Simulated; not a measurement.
# LuAuC6: a trial structure relaxed

The task: take a trial cell of LuAuC6 to zero force and stress.

Computed with an electronic-structure code (DFT PBE, scalar-relativistic, plane waves, PAW, unless a step's input says otherwise).

### 1 The starting structure

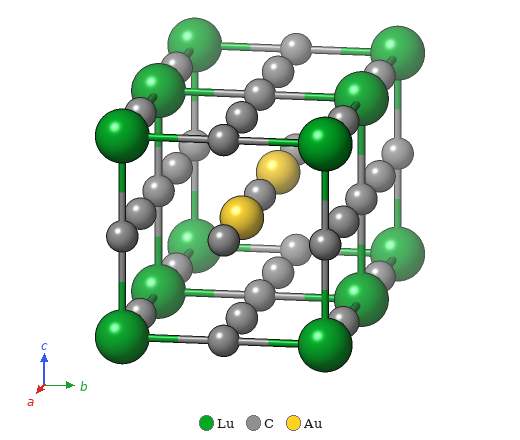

The starting structure, seen slightly off an axis (lutetium green, carbon grey, gold amber). 2×1×1 cells are drawn. Atoms on the faces are drawn again on the opposite ones.

Structure file:

```cif
data_structure
_symmetry_space_group_name_H-M 'P 1'
_symmetry_Int_Tables_number 1
_cell_length_a 5.3012
_cell_length_b 5.3012
_cell_length_c 5.3012
_cell_angle_alpha 90.000
_cell_angle_beta 90.000
_cell_angle_gamma 90.000
_cell_volume 148.98
loop_
_atom_site_label
_atom_site_type_symbol
_atom_site_fract_x
_atom_site_fract_y
_atom_site_fract_z
_atom_site_occupancy
Lu1 Lu 0.00000 0.00000 0.00000 1
C1 C 0.50000 0.00000 0.00000 1
C2 C 0.00000 0.50000 0.00000 1
C3 C 0.00000 0.00000 0.50000 1
C4 C 0.00000 0.50000 0.50000 1
C5 C 0.50000 0.00000 0.50000 1
C6 C 0.50000 0.50000 0.00000 1
Au1 Au 0.50000 0.50000 0.50000 1
```

The cell is invented: random cell by space group and Wyckoff sites (Pm-3m, No. 221). Its size is a rough estimate.

### 2 The guess as it stands, on a coarse mesh

Input file input.yaml:

```yaml
crystal:
  lattice:
    - [5.30123707, 0.0, 0.0]
    - [0.0, 5.30123707, 0.0]
    - [0.0, 0.0, 5.30123707]
  atoms:
    - { symbol: Lu, position: [0.0, 0.0, 0.0] }
    - { symbol: C, position: [0.5, 0.0, 0.0] }
    - { symbol: C, position: [0.0, 0.5, 0.0] }
    - { symbol: C, position: [0.0, 0.0, 0.5] }
    - { symbol: C, position: [0.0, 0.5, 0.5] }
    - { symbol: C, position: [0.5, 0.0, 0.5] }
    - { symbol: C, position: [0.5, 0.5, 0.0] }
    - { symbol: Au, position: [0.5, 0.5, 0.5] }
basis:
  ecutwfc: 420
kpoints:
  mp_grid: { grid: [4, 4, 4] }
hamiltonian:
  xc: pbe
scf:
  occupations: { method: gaussian, width: 0.1 }
  lower_state_search: "off"
output:
  forces: true
  stress: true
  eigenvalues: true
```

Run with:

```bash
$ dft run input.yaml --threads 1 --pin off --max-ram 2048MiB --backend cpu --events-out ev --progress --plain --runs-dir out
```

The program printed, shortened:

```text
Warning: RAYON_NUM_THREADS=1 ignored (pool sized by the plan → 1); use --threads N
[...]
Pseudopotentials: kind: paw
Pseudopotential: Lu, paw, valence charge 25, recommended cutoff 420 eV (normal), Lu.paw
Pseudopotential: C, paw, valence charge 4, recommended cutoff 420 eV (normal), C.paw
Pseudopotential: Au, paw, valence charge 19, recommended cutoff 420 eV (normal), Au.paw
Functional definition: PBE
[...]
Crystal: 8 atoms, lattice volume = 148.981 Å³
Basis set: ecut = 420 eV, 2945 PW (Γ), exchange–correlation on 72×72×72 points (8 copies of the dense FFT grid, shifted against one another)
Bands: 42, of which v1, the nominal top of the filled ones, is band 34 counted from 1 (33 counted from 0)
Symmetry: 48 space group operations
[...]
Entropy (-TS):   -0.061891 eV (-7.736 meV/atom)
Fermi energy:    5.165848 eV
[...]
--- Forces (eV/Å), atoms counted from 1 ---
  atom   1  Lu     0.00000000     0.00000000     0.00000000
  atom   2  C      0.00000000    -0.00000000     0.00000000
  atom   3  C      0.00000000    -0.00000000     0.00000000
  atom   4  C      0.00000000     0.00000000    -0.00000000
  atom   5  C      0.00000000     0.00000000    -0.00000000
  atom   6  C     -0.00000000     0.00000000     0.00000000
  atom   7  C      0.00000000    -0.00000000     0.00000000
  atom   8  Au     0.00000000    -0.00000000    -0.00000000
[...]
--- Stress (GPa, compression-positive) ---
      -24.887133      -0.000000       0.000000
       -0.000000     -24.887133       0.000000
        0.000000       0.000000     -24.887133
  P = ⅓ Tr σ = -24.8871 GPa (-248.871 kbar)
--- Band table (eV; the first three rows and the last of 10) ---
[...]
```

Wall time 5.1 s (1 thread of Arm Neoverse V1, shared host); peak memory 0.4 GiB.

From the probe: pressure -24.9 GPa, largest force 0.00 eV/Å, gap on this mesh none (metal). A guess like this is first relaxed loosely on the coarse mesh.

(Part 1 of 3 ends here.)
